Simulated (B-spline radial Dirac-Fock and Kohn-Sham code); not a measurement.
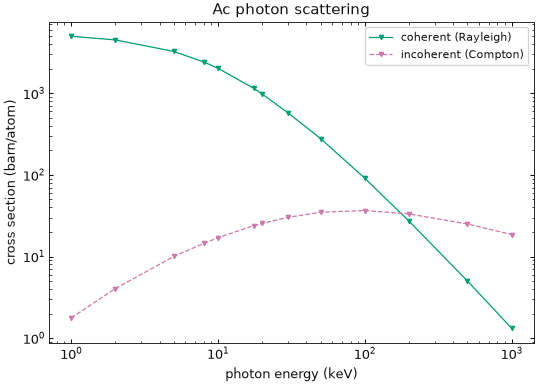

Coherent and incoherent photon scattering cross sections against photon energy, computed at the marked points and joined by straight lines. It refers to neutral Ac, configuration [Rn] 6d1 7s2. The calculation used Thomson × f² and Klein–Nishina × S on Dirac–Fock densities, without anomalous dispersion (a B-spline radial code).

Where does Compton scattering overtake Rayleigh scattering?

Between 100 keV and 200 keV.

What are the two cross sections at 1.000 MeV?

Coherent 1.32 b, incoherent 18.6 b.
